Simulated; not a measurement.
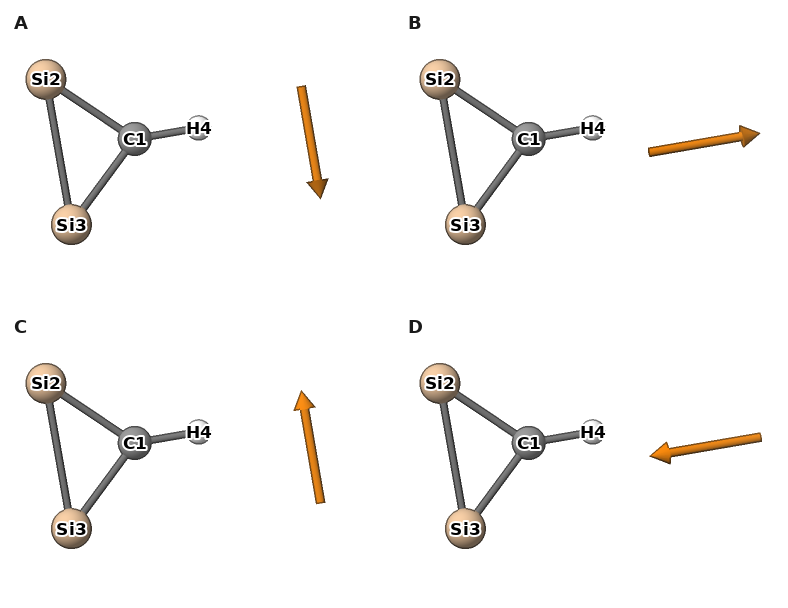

The same molecule four times, each with an arrow. State: neutral, doublet. The geometry was computed by an optimisation with PBE0-D4/def2-TZVP. No frequency run is at hand to confirm it as a minimum. Properties computed with UKS PBE0-D4/def2-TZVP.

Question: Which arrow points along the dipole moment, from the negative to the positive end?

Answer: B. The dipole moment is 0.83 D; it points from the side of Si2, Si3 to the side of H4 (the outermost atoms at the two ends).

Run time: the PBE0-D4/def2-TZVP run behind this (4 atoms in its input) took 16 s on 2 threads of Arm Neoverse V2. The host was shared, so the time is rough. The program was a development build.
